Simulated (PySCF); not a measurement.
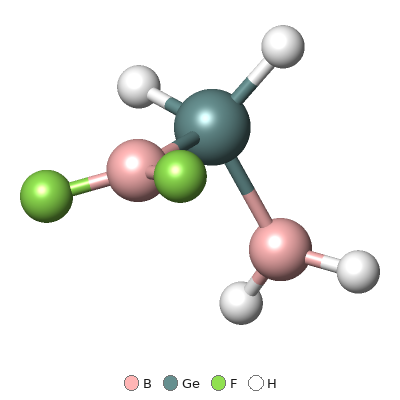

Structure of B₂GeH₄F₂, SMILES [BH2][GeH2][B](F)F, singlet.

Simulated rotational absorption lines between 6 and 18 GHz at 5 K: rigid rotor with the equilibrium constants and dipole of one optimised conformer (PBE0-D3(BJ)/def2-SVP, PySCF), commonest isotopes; no centrifugal distortion, hyperfine structure, internal rotation or nuclear-spin weights; lines within 1 MHz of each other are summed.

**What are the rotational constants, and what kind of rotor is it?**

Rotational constants A, B, C = 5.058, 1.749, 1.682 GHz; Ray's κ = −0.96, a near-prolate asymmetric top.

**Which dipole components drive the lines?**

|μa|, |μb|, |μc| = 0.90, 0.08, 0.13 D; a-type lines carry 98 % of the intensity in this range.

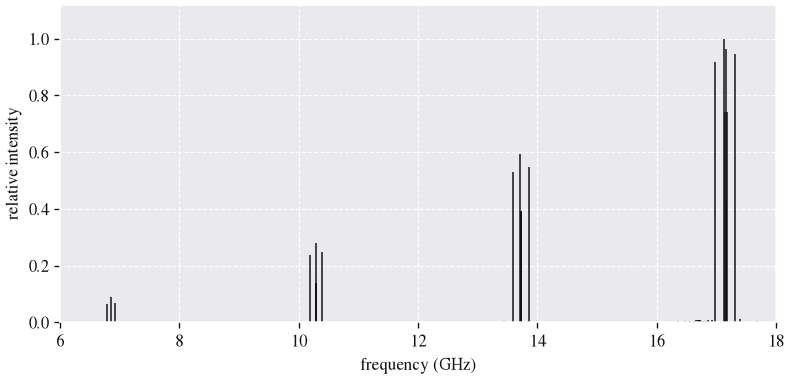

Known limits of this run: coarse grid, loose stop and no frequency check, small forces are noise and the end may be a saddle.

The PBE0-D3(BJ)/def2-SVP geometry optimisation behind this (9 atoms in its input) took 34 s on one thread (processor not recorded).
